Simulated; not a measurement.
# Run report: LiNO₃, single-point calculation

- system: LiNO₃ (Amm2, 5 atoms in the cell)
- method: DFT PBE, scalar-relativistic, plane waves, PAW, spin-polarised

The structure was made by swapping elements on the sites of another compound; it need not be a known phase. It belongs to a series of runs on one base structure; here: KNbO3 type (Amm2, No. 38). Figures and captions count atoms from 1; the log counts them from 0 in places.

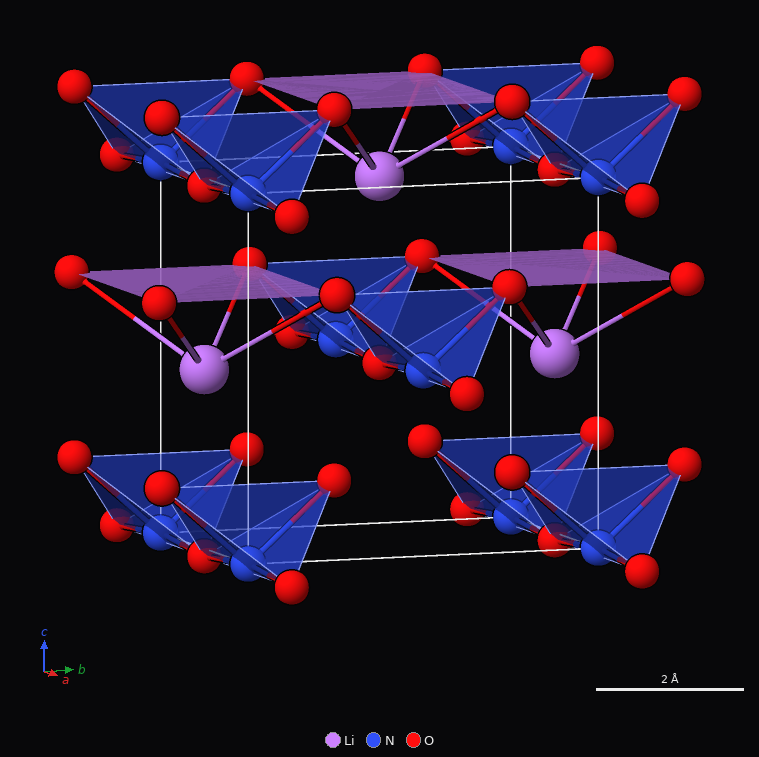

Figure 1. The structure (polyhedral view of the cell 2 times as large as that of the calculation, set on its symmetry axes, seen slightly off an axis; polyhedra are completed across the faces of the cell).

### Results in brief

- outcome: converged
- space group (tolerance 0.01 Å): Amm2 (38)
- electrons treated: 26
- free energy: −2279.8868 eV
- Fermi energy: 3.636 eV
- gap on the k-point mesh: none (metallic)
- net moment of the cell: 1.61 μB
- integrated absolute moment: 1.80 μB
- pressure: −5.58 GPa
- largest force (length of the vector): 6.381 eV/Å
- hardware: 1 thread of Arm Neoverse V2, 24 GiB of memory available, shared host
- wall time: 16 s
- peak memory: 0.36 GiB

### Input file
```yaml
crystal:
  lattice:
    - [3.5411886079, 0.0, 0.0]
    - [0.0, 2.5401852807, 2.5504405486]
    - [0.0, -2.5401852807, 2.5504405486]
  atoms:
    - { symbol: Li, position: [0.5, 0.483, 0.483] }
    - { symbol: "N", position: [0.0, 0.0, 0.0], spin: 1.0 }
    - { symbol: O, position: [0.5, 0.979, 0.979], spin: 1.0 }
    - { symbol: O, position: [0.0, 0.969, 0.461], spin: 1.0 }
    - { symbol: O, position: [0.0, 0.461, 0.969], spin: 1.0 }
basis:
  ecutwfc: 420
kpoints:
  mp_grid: { grid: [6, 6, 6] }
hamiltonian:
  xc: pbe
scf:
  occupations: { method: gaussian, width: 0.1 }
  lower_state_search: "off"
output:
  forces: true
  stress: true
  eigenvalues: true
  populations: true
magnetization:
  spin_polarized: true
```

Launch command:
```bash
dft run input.yaml --threads 1 --pin off --max-ram 2560MiB --backend cpu --events-out ev --progress --plain --runs-dir out
```

### What the program printed
```
Engine: dft, aarch64-unknown-linux-gnu
Pseudopotentials: kind: paw
Pseudopotential: Li, paw, valence charge 3, recommended cutoff 420 eV (normal), Li.paw
Pseudopotential: N, paw, valence charge 5, recommended cutoff 420 eV (normal), N.paw
Pseudopotential: O, paw, valence charge 6, recommended cutoff 420 eV (normal), O.paw
Functional definition: PBE
  parameter kappa = 0.804
  parameter beta = 0.06672455060314922
  exchange = pbe_x(kappa = kappa, mu = beta*pi^2/3)
  correlation = pbe_c(beta = beta)
Crystal: 5 atoms, lattice volume = 45.884 Å³
Basis set: ecut = 420 eV, 903 PW (Γ), exchange–correlation on 48×50×50 points (8 copies of the dense FFT grid, shifted against one another)
Bands: 20, of which v1, the nominal top of the filled ones, is band 13 counted from 1 (12 counted from 0)
Symmetry: 4 space group operations
Space group: Amm2 (ITA 38), of the structure as read, at distance tolerance 3.6e-5 Å
Magnetic group: BNS 38.187 (UNI 285), of the structure as read, at distance tolerance 3.6e-5 Å
k-points: 52 of 216 (time reversal used)
Non-local potential: Li, projectors of the file, l = 0: 3, l = 1: 2, l = 2: 1
Non-local potential: N, projectors of the file, l = 0: 2, l = 1: 2, l = 2: 1
Non-local potential: O, projectors of the file, l = 0: 2, l = 1: 2, l = 2: 1
PAW form: soft (Blöchl's): semilocal exchange-correlation on the pseudo side does not see the compensation charge
PAW one-centre angular grid: Li, 110 points (default); XC on 64 Gauss nodes
PAW one-centre angular grid: N, 110 points (default); XC on 64 Gauss nodes
PAW one-centre angular grid: O, 110 points (default); XC on 64 Gauss nodes
Initial density: superposition of atomic densities (chi_scale 0.1, normalization cell, long waves kept (reshape's long-wave potential 0.01 eV rms))
Starting moments: Σ|m| = 4 μB on 4 of 5 sites
Initial wavefunctions: pseudopotential atomic-orbital guess
Functional: x = pbe(κ = 0.804, μ = 0.2195149727645171), c = pbe(β = 0.06672455060314922)
SCF iter   1: F=—  HF=-2280.214754 eV  |F-HF|=—  |Δ(HF+E_count)|=         —  Δρ=8.03e-2 (↑8.03e-2 ↓6.38e-2)  dr2=4.56e0  dr2_m=9.49e-1  M=1.621 μB ∫|m|=1.680 μB  β_m=0.30  ethr=3.10e-3  ⟨swp⟩=5.1  Hψ=8178  notcnv=0
preconditioner: auto → Kerker (q_TF=auto, 2.482 Å⁻¹)  [metal: Δε(μ)=0.019 eV  Ē_g=14.087 eV  σ=0.100 eV  W_gap=0.10  n_scr=10 (ndim 8)  ℏωp=26.9 eV  f_vac=0.000  D(μ)=3.13/eV (n_scr^D=30)]
spin=Collinear: Kerker preconditioning applied to the charge; magnetization (m = ρ↑ − ρ↓) channel mixes plain (no charge-response kernel on spin).
SCF iter   2: F=—  HF=-2279.812650 eV  |F-HF|=—  |Δ(HF+E_count)|=   4.02e-1  Δρ=5.47e-2 (↑5.47e-2 ↓3.57e-2)  dr2=7.72e-1  dr2_m=4.79e-1  M=1.702 μB ∫|m|=1.746 μB  β_m=0.30  ethr=3.10e-3  ⟨swp⟩=2.6  Hψ=4131  notcnv=0  defer=178
SCF iter   3: F=—  HF=-2279.822489 eV  |F-HF|=—  |Δ(HF+E_count)|=   9.84e-3  Δρ=3.77e-2 (↑3.77e-2 ↓2.61e-2)  dr2=3.50e-1  dr2_m=2.66e-1  M=1.674 μB ∫|m|=1.714 μB  β_m=0.30  ethr=2.97e-3  ⟨swp⟩=1.7  Hψ=2048  notcnv=0  defer=193
SCF iter   4: F=—  HF=-2279.795881 eV  |F-HF|=—  |Δ(HF+E_count)|=   2.66e-2  Δρ=1.94e-2 (↑1.67e-2 ↓1.94e-2)  dr2=6.50e-2  dr2_m=1.23e-1  M=1.733 μB ∫|m|=1.765 μB  β_m=0.30  ethr=1.35e-3  ⟨swp⟩=3.0  Hψ=3894  notcnv=0  defer=220
SCF iter   5: F=—  HF=-2279.829899 eV  |F-HF|=—  |Δ(HF+E_count)|=   3.40e-2  Δρ=1.53e-2 (↑1.33e-2 ↓1.53e-2)  dr2=2.17e-2  dr2_m=8.06e-2  M=1.665 μB ∫|m|=1.709 μB  β_m=0.30  ethr=2.50e-4  ⟨swp⟩=1.1  Hψ=2464  notcnv=0  defer=211
SCF iter   6: F=—  HF=-2279.849792 eV  |F-HF|=—  |Δ(HF+E_count)|=   1.99e-2  Δρ=1.08e-2 (↑1.08e-2 ↓1.08e-2)  dr2=3.68e-3  dr2_m=4.84e-2  M=1.648 μB ∫|m|=1.706 μB  β_m=0.30  ethr=8.33e-5  ⟨swp⟩=2.7  Hψ=3413  notcnv=0  defer=211
SCF iter   7: F=—  HF=-2279.863959 eV  |F-HF|=—  |Δ(HF+E_count)|=   1.42e-2  Δρ=8.65e-3 (↑8.65e-3 ↓8.20e-3)  dr2=1.26e-3  dr2_m=2.95e-2  M=1.630 μB ∫|m|=1.705 μB  β_m=0.30  ethr=1.41e-5  ⟨swp⟩=1.5  Hψ=2359  notcnv=0  defer=211
Mixer restart at iter 7: flushing history
spin-set hold released at iteration 7 (site moments contracting): the magnetisation degrees of freedom join the quasi-Newton model from the next iteration; the mixer history was flushed
SCF iter   8: F=—  HF=-2279.872865 eV  |F-HF|=—  |Δ(HF+E_count)|=   8.91e-3  Δρ=6.62e-3 (↑6.62e-3 ↓6.47e-3)  dr2=7.96e-4  dr2_m=1.78e-2  M=1.622 μB ∫|m|=1.710 μB  β_m=0.63  ethr=4.83e-6  ⟨swp⟩=2.0  Hψ=2883  notcnv=0  defer=211
SCF iter   9: F=—  HF=-2279.886311 eV  |F-HF|=—  |Δ(HF+E_count)|=   1.34e-2  Δρ=1.52e-3 (↑1.51e-3 ↓1.52e-3)  dr2=1.05e-3  dr2_m=7.22e-4  M=1.603 μB ∫|m|=1.756 μB  β_m=0.82  ethr=3.06e-6  ⟨swp⟩=2.0  Hψ=3188  notcnv=0  defer=211
SCF iter  10: F=—  HF=-2279.887108 eV  |F-HF|=—  |Δ(HF+E_count)|=   7.97e-4  Δρ=2.68e-3 (↑1.01e-3 ↓2.68e-3)  dr2=5.09e-3  dr2_m=5.95e-4  M=1.606 μB ∫|m|=1.772 μB  β_m=0.68  ethr=3.06e-6  ⟨swp⟩=2.0  Hψ=3348  notcnv=0  defer=211  recentre
SCF iter  11: F=—  HF=-2279.886801 eV  |F-HF|=—  |Δ(HF+E_count)|=   3.08e-4  Δρ=6.05e-4 (↑2.07e-4 ↓6.05e-4)  dr2=7.56e-5  dr2_m=6.63e-5  M=1.608 μB ∫|m|=1.784 μB  β_m=0.74  ethr=3.06e-6  ⟨swp⟩=2.4  Hψ=3037  notcnv=0  defer=211
SCF iter  12: F=—  HF=-2279.886793 eV  |F-HF|=—  |Δ(HF+E_count)|=   7.28e-6  Δρ=3.43e-4 (↑2.98e-4 ↓3.43e-4)  dr2=1.56e-4  dr2_m=7.51e-6  M=1.608 μB ∫|m|=1.793 μB  β_m=0.74  ethr=2.91e-7  ⟨swp⟩=2.2  Hψ=3273  notcnv=0  defer=211
SCF iter  13: F=—  HF=-2279.886774 eV  |F-HF|=—  |Δ(HF+E_count)|=   1.90e-5  Δρ=1.00e-4 (↑3.39e-5 ↓1.00e-4)  dr2=2.06e-6  dr2_m=1.52e-6  M=1.609 μB ∫|m|=1.795 μB  β_m=0.87  ethr=2.91e-7  ⟨swp⟩=1.6  Hψ=2377  notcnv=0  defer=211
SCF iter  14: F=—  HF=-2279.886776 eV  |F-HF|=—  |Δ(HF+E_count)|=   1.15e-6  Δρ=3.08e-5 (↑9.77e-6 ↓3.08e-5)  dr2=5.21e-7  dr2_m=1.20e-7  M=1.609 μB ∫|m|=1.797 μB  β_m=0.94  ethr=7.93e-9  ⟨swp⟩=2.0  Hψ=3076  notcnv=0  defer=211
iter 15 did not close the SCF: its close was put off for a magnetic moment that had not settled (scf_convergence_deferred on its scf_iter line)
SCF iter  15: F=-2279.886776 eV  HF=-2279.886776 eV  |F-HF|=5.53e-8  |Δ(HF+E_count)|=   8.65e-9  Δρ=1.02e-5 (↑2.04e-6 ↓1.02e-5)  dr2=6.77e-8  dr2_m=1.05e-8  M=1.609 μB ∫|m|=1.797 μB  β_m=0.97  ethr=3.85e-10  ⟨swp⟩=7.1  Hψ=8028  notcnv=0
SCF iter  16: F=-2279.886776 eV  HF=-2279.886776 eV  |F-HF|=1.74e-9  |Δ(HF+E_count)|=   3.35e-9  Δρ=1.49e-6 (↑8.22e-7 ↓1.49e-6)  dr2=2.62e-9  dr2_m=2.37e-10  M=1.609 μB ∫|m|=1.797 μB  ethr=2.60e-10  ⟨swp⟩=2.0  Hψ=5387  notcnv=0
SCF 1 converged in 16 iterations: F = -2279.886776 eV  dr2 = 2.62e-9
  greatest PAW one-centre occupation: 1.000 electrons in one spin orbital (limit 2), on the Li atom at site 0 (counted from 0), in its partial waves of l = 0
```

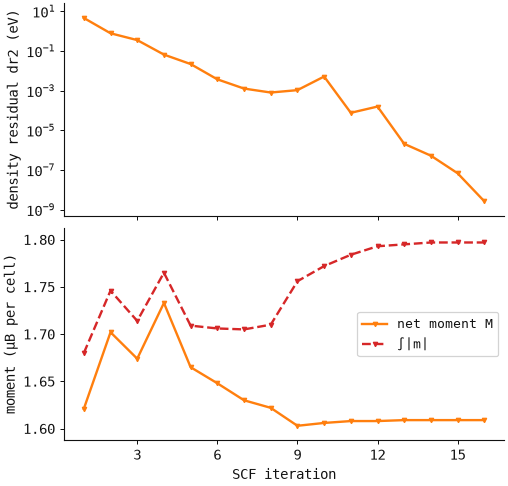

Figure 2. Convergence of the self-consistent field: density residual dr2 and magnetic moment against the SCF iteration. The residual falls unevenly and jumps up by a factor of two or more 2 times on the way down. The net moment starts and ends at 1.6 μB per cell.

```
SCF converged after 16 iterations
Magnetization: 1.6088 μB (13.8044 up, 12.1956 down)
Absolute magnetization: 1.7976 μB (∫|ρ↑−ρ↓|, with the PAW one-centre terms)
Spin contamination: 0.0191 ħ² per cell (⟨S²⟩ above its minimum at these occupations)
Per-site moments (μB) at R_I (Å): [(-0.00602210822029968, 1.027167972435926), (-0.05982541276665882, 0.6858742164148335), (0.45597416744858, 0.731705537059837), (0.4709873772055106, 0.6858742164148335), (0.4709873772055106, 0.6858742164148335)]
Free energy (F): -2279.886776 eV
Harris-Foulkes:  -2279.886776 eV  (|F-HF|=1.74e-9)
Internal energy: -2279.867193 eV  (E = F + TS)
E sigma→0 (E₀):  -2279.876984 eV
Entropy (-TS):   -0.019583 eV (-3.917 meV/atom)
Fermi energy:    3.635720 eV
--- Per-component energies (eV) ---
  E_band       = -170.004306
  E_kinetic    = 652.047863
  E_local      = -1356.683521  (includes V_loc(G=0)·N_el)
  E_nonlocal   = 158.561211
  E_hartree    = 435.755359
  E_xc         = -286.065087
  E_vxc        = -364.465177  (∫ρ·V_xc dr)
  E_paw        = -615.524545  (= ΣΔE_a)
  E_vpaw       = -130.982262  (= ΣTr[D̂ρ^β])
  E_aug_tail   = 0.006796  (compensation charges beyond the density's cutoff)
  E_ewald      = -1267.965268
  E_smearing   = -0.019583  (= −TS)
  E_closure    = 0.000000  (closes the sum)
  Σ components = -2279.886776   (vs F -2279.886776, Δ=0.00e0)
--- Forces (eV/Å), atoms counted from 1 ---
  atom   1  Li    -0.00000000    -0.00000000     0.12292186
  atom   2  N     -0.00000000     0.00000000     6.38089055
  atom   3  O      0.00000000    -0.00000000    -0.54755386
  atom   4  O      0.00000000     2.88404247    -2.97813907
  atom   5  O      0.00000000    -2.88404247    -2.97813907
  max |Σ_I F_I| component: 1.96e-5 eV/Å
--- Stress (GPa, compression-positive) ---
       -5.587899       0.000000       0.000000
        0.000000      -8.296248      -0.000000
        0.000000      -0.000000      -2.855122
  P = ⅓ Tr σ = -5.5798 GPa (-55.798 kbar)
--- Band table (eV; the first three rows and the last of 104) ---
  k-point 0 ↑: bands = ["-40.4725", "-17.4839", "-13.0242", "-12.9015", "-6.0074", "-4.2328", "-3.9445", "-3.5022", "2.2416", "2.2826", "2.2833", "2.2864", "2.3326", "2.3503", "9.8958", "10.0228", "10.2287", "10.9297", "17.5106", "17.7004"]
  k-point 1 ↑: bands = ["-40.4723", "-17.3430", "-13.2789", "-12.9139", "-6.5503", "-4.1564", "-3.8889", "-2.3463", "2.0596", "2.0818", "2.1728", "2.2434", "2.3199", "2.3407", "9.2931", "10.0172", "10.0844", "11.3023", "15.9780", "17.2146"]
  k-point 2 ↑: bands = ["-40.4718", "-16.9976", "-13.8900", "-12.8982", "-7.0966", "-3.9925", "-3.7109", "-0.5449", "1.6865", "1.7058", "2.0007", "2.2186", "2.3565", "2.4298", "7.4835", "10.0120", "10.0652", "12.1601", "14.6279", "16.6138"]
  k-point 51 ↓: bands = ["-40.4799", "-14.2886", "-13.3907", "-13.2512", "-11.2954", "-0.1029", "-0.0986", "0.0340", "1.6582", "2.4440", "4.0359", "4.5462", "4.6112", "4.6774", "4.7700", "5.5672", "6.7080", "13.2954", "16.4630", "16.4983"]
--- Löwdin populations: 5 sites ---
  site symbol       q [e]    m [muB]
     0     Li      2.2586    -0.0134
     1      N      4.6569    -0.0940
     2      O      6.3172     0.5420
     3      O      6.3286     0.5942
     4      O      6.3286     0.5942
  spilling = 0.004236 (of n_electrons = 26.000000)
```

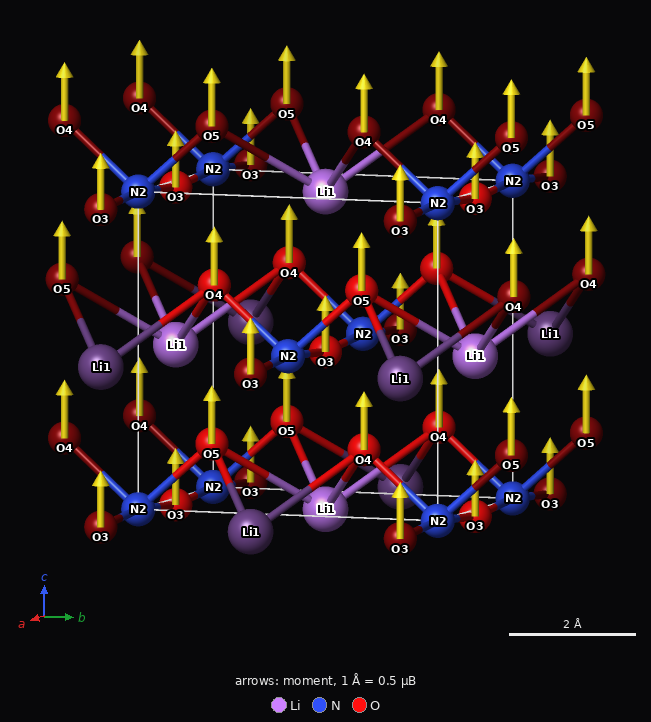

Figure 3. Magnetic moments of the sites as yellow arrows (ball-and-stick view of the cell 2 times as large as that of the calculation, set on its symmetry axes, seen slightly off an axis; neighbours outside the cell are drawn fainter; atoms are numbered from 1 in the order of the input); small moments hardly show. The run is collinear, so the axis drawn is arbitrary. Site moments: O4, O5 (0.47 μB); O3 (0.46 μB); N2 (−0.06 μB). They are counted near the atoms and needn't add up to the moment of the cell.

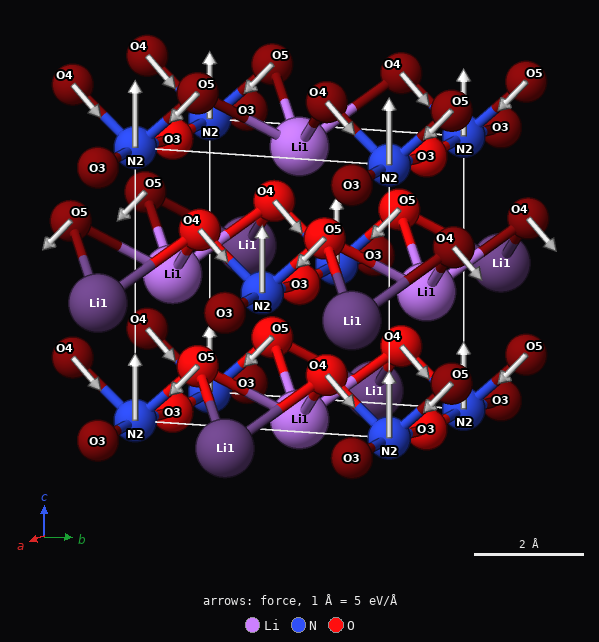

Figure 4. Forces on the atoms as white arrows (ball-and-stick view of the cell 2 times as large as that of the calculation, set on its symmetry axes, seen slightly off an axis; neighbours outside the cell are drawn fainter; atoms are numbered from 1 in the order of the input); the smallest are left out. The largest act on N2 (6.38 eV/Å); O4, O5 (4.15 eV/Å). The geometry is not a stationary point of this energy.
